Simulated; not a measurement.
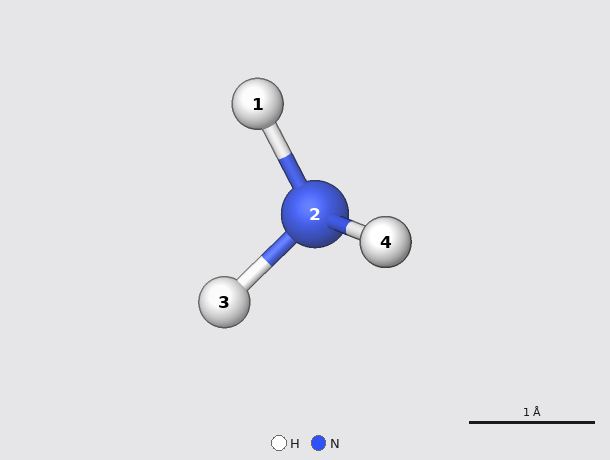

The view is orthographic, and the bar gives the scale. The computed structure is the end point of a PBE0-D4/def2-TZVP optimisation.

Give an XYZ file in the frame of the picture: x to the right, y up, z towards the viewer, origin at the mean of the atomic positions.

```xyz
4
NH3
H   -0.30   0.89  -0.04
N    0.15   0.01  -0.24
H   -0.57  -0.69  -0.30
H    0.72  -0.21   0.57
```

The PBE0-D4/def2-TZVP relaxation behind this (4 atoms in its input) took 0.6 s (wall time) on 8 threads of Arm Neoverse V1. The host was shared with other jobs. The program was a development build.
